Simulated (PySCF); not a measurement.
## A study: H6Si2, SMILES `[SiH3][SiH3]`

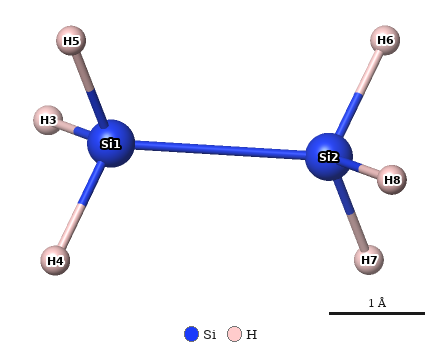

The molecule, with its atoms numbered as below. No frequency check shows the geometry to be a minimum.

Coordinates in Å:

```
Si1     -1.1527    0.0003   -0.0001
Si2      1.1525    0.0001    0.0001
H3      -1.7147    0.9302   -0.9832
H4      -1.7103   -1.3225   -0.3124
H5      -1.7150    0.3867    1.2967
H6       1.7147    1.3170    0.3108
H7       1.7147   -0.3895   -1.2958
H8       1.7144   -0.9276    0.9853
```

### 1. Excited states

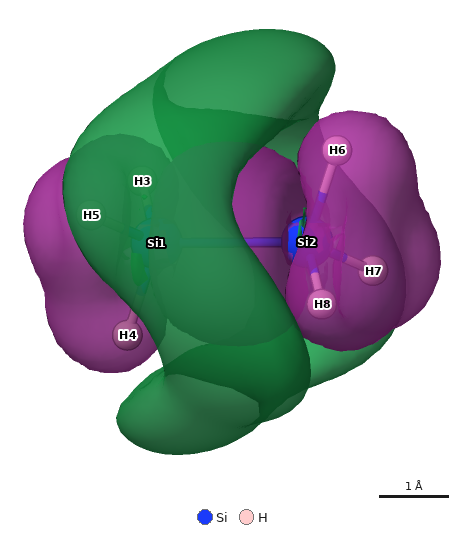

Unrelaxed difference density of S₁ less the ground state (TDA singlet states), ±0.004 e/Å³; green: gain, purple: loss.

Level of theory: PBE0/aug-cc-pVDZ (PySCF), at a geometry from GFN2-xTB.

**How does the charge move on excitation?**

0.82 e is displaced in all, largely into diffuse regions outside the molecule. The state: 7.62 eV (163 nm), f = 0.000 (very weak), diffuse (Rydberg-like) orbital; the leading pair carries 99 %; hole on Si1 and Si2 (37 % each), electron on Si1 and Si2 (27 % each) and H3, H4, H5, H6, H7 and H8 (8 % each) (atom shares of so diffuse an orbital are rough); their centroids lie 0.0 Å apart; S₂ and S₃ lie within 0.1 eV of it.

### 2. Removing or adding an electron

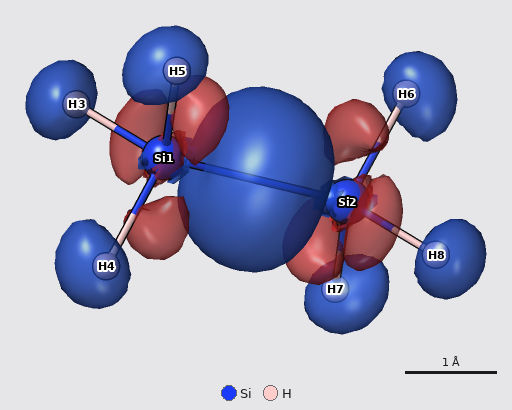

Fukui function f⁻ = ρ(N) − ρ(N−1) at fixed geometry, surfaces at ±0.04 e/Å³ (blue positive, red negative).

Computed with PySCF, HF/def2-SVPD, geometry: GFN2-xTB.

**On which atoms does the density change most on removal of an electron?**

f⁻ (Hirshfeld-condensed) is largest on Si1 and Si2 (0.27 each); the vertical ionisation energy is 10.26 eV. Condensed values hint at sites of electrophilic attack but needn't mark the atom that reacts. Orbital relaxation makes it negative in places (0.23 e in all).

### 3. Stretching a bond

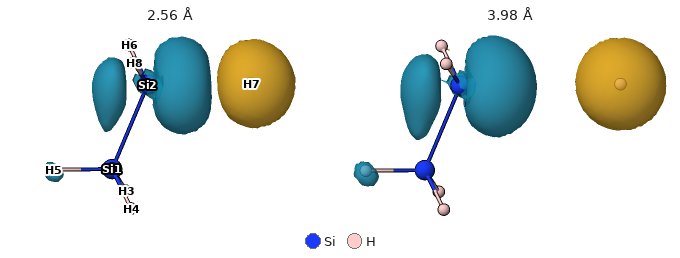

Rigid stretch of the Si2–H7 bond. Broken-symmetry UHF spin density at ±0.03 e/Å³ (yellow: α, teal: β).

PySCF calculation, def2-SVP basis, gas phase; geometry: GFN2-xTB.

**How does the broken-symmetry solution share the spin, and how far is it from a pure singlet?**

At 3.98 Å excess α spin lies mostly on H7 and excess β on Si2; the two could be swapped at no cost. ⟨S²⟩ is 0.67 at 2.56 Å and 1.00 at 3.98 Å, against 0 for a pure singlet and 1 for an equal mix of singlet and triplet.

**Where does the UHF solution part from RHF?**

Between 1.92 Å (⟨S²⟩ = 0, the two coincide) and 2.20 Å (⟨S²⟩ = 0.14); at 3.98 Å ⟨S²⟩ is 1.00 and UHF lies 3.4 eV below RHF.

**How much energy does the stretch cost?**

By CASSCF, 3.5 eV from the lowest point of the scan (1.56 Å) to 3.98 Å; RHF gives 6.5 eV from its own lowest point. The fragments aren't relaxed and dynamic correlation is missing, so this isn't a bond dissociation energy.

Timing: 3 timed runs behind this (inputs of 8 atoms) took 6.6 to 64 s of wall time each, on one thread of Intel Xeon Platinum 8488C (Sapphire Rapids). The hosts were shared with other jobs.
